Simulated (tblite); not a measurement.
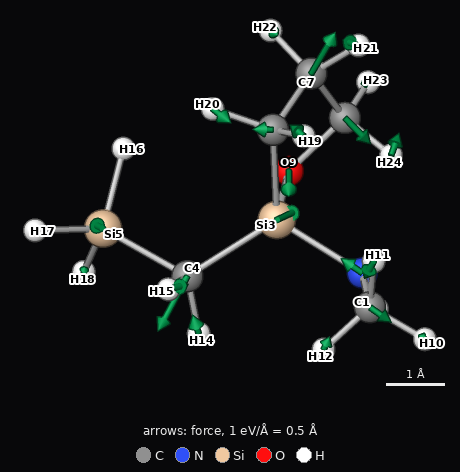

Starting geometry of C$_{5}$H$_{15}$NOSi$_{2}$ with the computed forces as green arrows. The picture is a ball-and-stick view, seen at a tilt.

These are results of tblite, GFN2-xTB geometry optimisation, gas phase, not measurements. 

> What follows when this structure is relaxed?

It isn't relaxed: the largest force vector, on a C atom, is 2.33 eV/Å. The final displacements have little in common with the starting forces (cosine between the two patterns 0.13). Over 226 geometry steps the energy falls by 1.044 eV. The atom that moves furthest after the best rigid fit is an H atom (1.87 Å). By element the largest moves are H 1.87 Å, O 0.72 Å, C 0.64 Å, N 0.55 Å, Si 0.43 Å. Near-neighbour distances that change, for instance: O–Si 1.735 → 1.641 Å, C–Si 1.832 → 1.903 Å, C–C 1.487 → 1.528 Å, C–H 1.126 → 1.089 Å. Bond angles that change, for instance: Si–O–C 96.9° → 113.5°, C–C–H 105.3° → 113.0°, C–N–Si 114.2° → 121.9°. Among other motions, torsion angles change about C–Si by about 55°, C–Si by about 45°, O–Si by about 45°.

The GFN2-xTB geometry optimisation behind this (24 atoms in its input) took 2.8 s (wall time) on one thread of Intel Xeon Platinum 8488C, with a peak memory of 0.18 GiB. The host was shared with other jobs.
